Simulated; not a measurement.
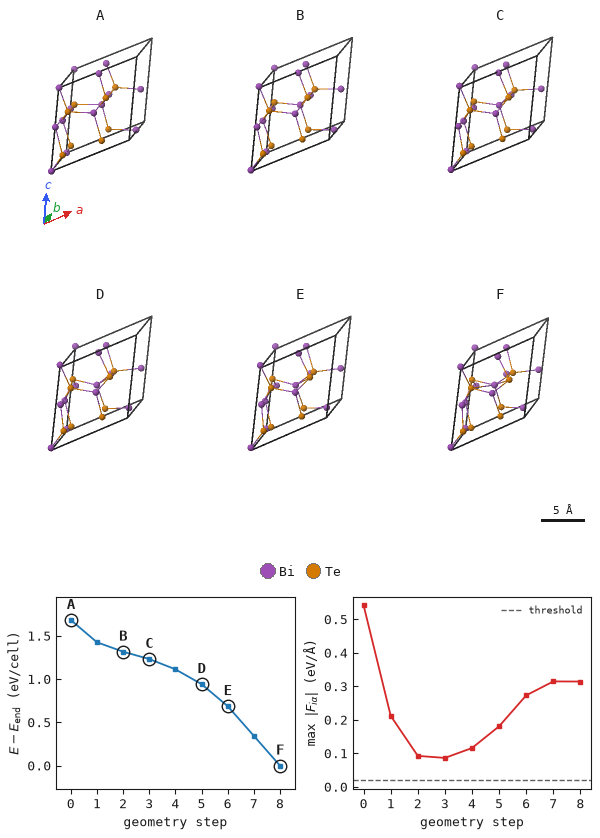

Frames of a relaxation of solid BiTe (built on the zincblende type) (coarse preliminary run), marked on the history of the run. Style: ball-and-stick. Shown: the cell of the calculation, reduced to other axes, slightly off an axis. Lengths and directions refer to the drawn axes.

Case: atoms moved at random (sigma 0.1 Å), then relaxed.

The calculation used DFT PBE, scalar-relativistic, plane waves, PAW. (plane-wave cutoff 420 eV; k-point mesh 3 × 3 × 3; occupations gaussian; smearing width 0.05 eV; no spin polarisation; cell and atoms relaxed; force threshold 0.02 eV/Å; at most 80 steps)

Question: Describe the path.

Answer: The run was cut off at its time limit before the relaxation converged, so the last structure is only a point on the way. After 8 geometry steps the energy has fallen by 1.683 eV per cell of the calculation. Largest force component: 0.54 eV/Å at the start, 0.31 eV/Å at the end. Pressure: 0.22 GPa at the start and −0.56 GPa at the end. A Bi atom moves most relative to the cell: 1.07 Å along [−2 −1 1]. By element the largest moves are Bi 1.07 Å, Te 1.03 Å. Cell: a 10.247 → 9.769 Å (−4.7 %), b 10.247 → 9.745 Å (−4.9 %), c 10.247 → 9.926 Å (−3.1 %), α 60.0° → 58.4°, β 60.0° → 56.2°, γ 60.0° → 59.6°. Volume −16.1 %. Some distances before and after: Bi–Te 5.848 → 3.711 Å, Bi–Te 2.827 → 3.220 Å, Bi–Te 2.993 → 3.381 Å, Bi–Te 3.407 → 3.048 Å. Bond angles that change, for instance: Te–Bi–Te 107.9° → 152.0°, Bi–Te–Bi 109.0° → 151.0°, Bi–Te–Bi 108.6° → 69.1°. The space group stays P1 (No. 1). From step 0 to 2: Te atoms move most (0.29 Å), volume −2.0 %, energy −0.366 eV per cell of the calculation. From step 2 to 3: Bi atoms move most (0.19 Å), volume −0.8 %, energy −84.8 meV per cell of the calculation. From step 3 to 5: a Bi atom moves most (0.39 Å), volume −4.1 %, energy −0.290 eV per cell of the calculation. From step 5 to 6: Bi and Te atoms move most (0.18 Å), volume −3.6 %, energy −0.255 eV per cell of the calculation. From step 6 to 8: a Bi atom moves most (0.36 Å), volume −6.7 %, energy −0.688 eV per cell of the calculation.

Timing: the PBE cell relaxation behind this (16 atoms in its input) was stopped at its time limit after 26 min of wall time on 2 threads of Arm Neoverse V2, with a peak memory of 2.3 GiB. Command: `dft run input.yaml --threads 2 --pin off --max-ram 2662MiB --backend cpu --events-out ev --progress --plain --runs-dir out`. The host was shared, and the program was a development build.
